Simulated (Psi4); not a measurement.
**CH8Si2 (SMILES [SiH3]C[SiH3]): CCSD/def2-SVP**

What is the energy change on altering one bond length of CH8Si2 at CCSD/def2-SVP? 

Program for the calculation: Psi4 1.11.

5 further runs of the same task are left out: 4 that didn't finish, 1 set aside as unsound or not needed.

## 1. Starting point

CH8Si2 has 11 atoms, charge 0, and is taken as a singlet. SMILES: `[SiH3]C[SiH3]`. The coordinates come from a PBE0-D4/def2-TZVP relaxation.

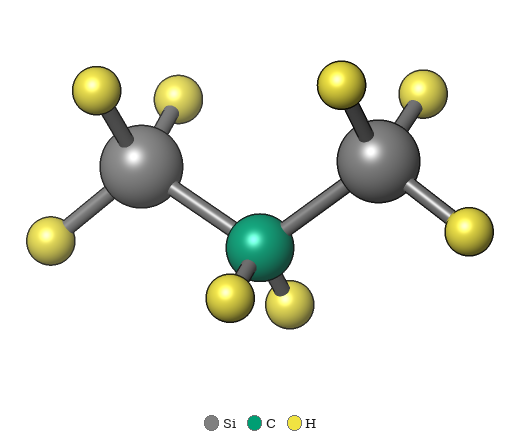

The structure, seen from a chosen angle (silicon grey, carbon teal, hydrogen yellow).

## 2. The energy at CCSD/def2-SVP

File job.py:

```python
import psi4

psi4.set_memory('2200 MB')
psi4.set_num_threads(1)
psi4.set_output_file('output.dat', False)

m = psi4.geometry("""
Si    -1.158980     1.034720    -0.344660
C     -0.286340    -0.621440    -0.365590
Si     1.335180    -0.652340     0.569590
H     -2.435800     0.976800    -1.106490
H     -0.293510     2.078920    -0.955560
H     -1.463790     1.436810     1.054620
H     -0.954100    -1.377620     0.060730
H     -0.099440    -0.908830    -1.405770
H      1.110650    -0.304370     1.998260
H      2.282060     0.336720    -0.011600
H      1.964060    -1.999380     0.506460
symmetry c1
""")

psi4.set_options({
    'reference': 'rhf',
    'puream': True,
    'e_convergence': 1e-09,
    'd_convergence': 1e-08,
    'scf_type': 'pk',
    'num_frozen_docc': 11,
})

result, w = psi4.energy('ccsd/def2-SVP', molecule=m, return_wfn=True)
print(f'ccsd/def2-SVP energy: {result:.10f} Eh')
```

The run is started by

```console
$ python job.py
```

output.dat:

```text
[...]
  Running in c1 symmetry.
[...]
  Nuclear repulsion =  151.529950661497395
[...]
  Multiplicity = 1
[...]
  Nalpha       = 21
  Nbeta        = 21
[...]
    Number of basis functions: 90
[...]
   @RHF iter   1:  -620.09687807509897   -5.85615e-01   3.52584e-03 DIIS/ADIIS
[...]
   @RHF iter  10:  -620.17915456205446   -1.36424e-12   1.80424e-09 DIIS
[...]
    Orbital Energies [Eh]
    ---------------------
    Doubly Occupied:
       1A    -68.754740     2A    -68.754711     3A    -11.217287
       4A     -6.126112     5A     -6.126102     6A     -4.236355
       7A     -4.236347     8A     -4.236285     9A     -4.236279
      10A     -4.236206    11A     -4.236160    12A     -0.950785
      13A     -0.714700    14A     -0.692079    15A     -0.587515
      16A     -0.523806    17A     -0.484694    18A     -0.473912
      19A     -0.472629    20A     -0.456535    21A     -0.437074
[...]
  @RHF Final Energy:  -620.17915456205446
   => Energetics <=
    Nuclear Repulsion Energy =            151.5299506614973950
    One-Electron Energy =               -1159.0375807770064966
    Two-Electron Energy =                 387.3284755534546093
    Total Energy =                       -620.1791545620544639
[...]
 Multipole Moments:
 ------------------------------------------------------------------------------------
     Multipole            Electronic (a.u.)      Nuclear  (a.u.)        Total (a.u.)
 ------------------------------------------------------------------------------------
 L = 1.  Multiply by 2.5417464519 to convert [e a0] to [Debye]
 Dipole X            :         -0.0710306           -0.0521295           -0.1231601
 Dipole Y            :         -0.1542839           -0.1130379           -0.2673218
 Dipole Z            :         -0.0908026           -0.0664233           -0.1572259
 Magnitude           :                                                    0.3336905
[...]
      * MP2 total energy                      = -620.534887200269281
[...]
      * CCSD total energy                     = -620.594635633624307
```

The script printed:

```text
ccsd/def2-SVP energy: -620.5946356336 Eh
```

It took 11 s on 1 thread of Intel Xeon 6975P-C (Granite Rapids), shared host; peak memory 0.58 GiB.

## 3. The distorted shape

File calc.in:

```
memory 2200 MB

molecule system {
  0 1
  Si    -0.793215     0.552222    -2.023762
  C      0.079425    -1.103938    -2.044692
  Si     1.700945    -1.134838    -1.109512
  H     -2.070035     0.494302    -2.785592
  H      0.072255     1.596422    -2.634662
  H     -1.463790     1.436810     1.054620
  H     -0.588335    -1.860118    -1.618372
  H      0.266325    -1.391328    -3.084872
  H      1.476415    -0.786868     0.319158
  H      2.647825    -0.145778    -1.690702
  H      2.329825    -2.481878    -1.172642
  symmetry c1
  no_reorient
  no_com
}

set {
  basis def2-SVP
  reference rhf
  puream true
  e_convergence 1e-09
  d_convergence 1e-08
  scf_type pk
  num_frozen_docc 11
}

energy("ccsd")
```

The run is started by

```console
$ psi4 calc.in calc.out -n 1
```

calc.out:

```text
[...]
  Running in c1 symmetry.
[...]
  Nuclear repulsion =  147.566941779964083
[...]
  Multiplicity = 1
[...]
  Nalpha       = 21
  Nbeta        = 21
[...]
    Number of basis functions: 90
[...]
   @RHF iter   1:  -619.89962594531221   -6.75319e-01   3.48624e-03 DIIS/ADIIS
[...]
   @RHF iter  11:  -619.98413428937840   -4.66116e-12   3.41640e-09 DIIS
[...]
    Orbital Energies [Eh]
    ---------------------
    Doubly Occupied:
       1A    -68.837293     2A    -68.767288     3A    -11.248318
       4A     -6.201870     5A     -6.138905     6A     -4.312149
       7A     -4.310895     8A     -4.310786     9A     -4.249118
      10A     -4.249062    11A     -4.248986    12A     -0.978278
      13A     -0.728083    14A     -0.702411    15A     -0.609807
      16A     -0.550941    17A     -0.512203    18A     -0.483905
      19A     -0.479240    20A     -0.463576    21A     -0.286034
[...]
  @RHF Final Energy:  -619.98413428937840
   => Energetics <=
    Nuclear Repulsion Energy =            147.5669417799640826
    One-Electron Energy =               -1149.7638541079970764
    Two-Electron Energy =                 382.2127780386545624
    Total Energy =                       -619.9841342893785168
[...]
 Multipole Moments:
 ------------------------------------------------------------------------------------
     Multipole            Electronic (a.u.)      Nuclear  (a.u.)        Total (a.u.)
 ------------------------------------------------------------------------------------
 L = 1.  Multiply by 2.5417464519 to convert [e a0] to [Debye]
 Dipole X            :        -29.6452685           29.9620896            0.3168211
 Dipole Y            :         33.0566505          -33.8614128           -0.8047623
 Dipole Z            :        126.4630741         -128.0233741           -1.5603000
 Magnitude           :                                                    1.7839714
[...]
      * MP2 total energy                      = -620.360452204268995
[...]
      * CCSD total energy                     = -620.447497418199077
[...]
```

Wall time 12 s (1 thread of Intel Xeon 6975P-C (Granite Rapids), shared host); peak memory 0.58 GiB.

## 4. What came out

At CCSD/def2-SVP, 11 core orbitals frozen:

| quantity | value |
| --- | --- |
| first shape: total energy | -620.59464 Eh |
| first shape: HOMO energy (Hartree–Fock orbitals) | -11.89 eV |
| first shape: LUMO energy (Hartree–Fock orbitals) | 3.84 eV |
| first shape: HOMO–LUMO gap (Hartree–Fock orbitals) | 15.73 eV |
| first shape: correlation energy (11 core orbitals frozen) | -415.5 mEh |
| first shape: T1 diagnostic | 0.010 |
| distorted shape: total energy | -620.44750 Eh |
| distorted shape: HOMO energy (Hartree–Fock orbitals) | -7.78 eV |
| distorted shape: LUMO energy (Hartree–Fock orbitals) | -0.58 eV |
| distorted shape: HOMO–LUMO gap (Hartree–Fock orbitals) | 7.21 eV |
| distorted shape: correlation energy (11 core orbitals frozen) | -463.4 mEh |
| distorted shape: T1 diagnostic | 0.041 |
| energy change with the Si1–H6 bond stretched from 1.487 to 3.272 Å | 4.004 eV |

One bond (distorted shape) is far stretched, which a spin-restricted single reference describes badly; a broken-symmetry solution may lie lower. With the Si1–H6 bond stretched from 1.487 to 3.272 Å the energy rises by 4.00 eV (386 kJ/mol). The first shape isn't relaxed at this level, so the change isn't measured from a minimum. A restricted reference can't describe the breaking bond well at this length. The T1 diagnostic (distorted shape) of 0.041 is above the customary mark for such species, so a single reference may not serve.
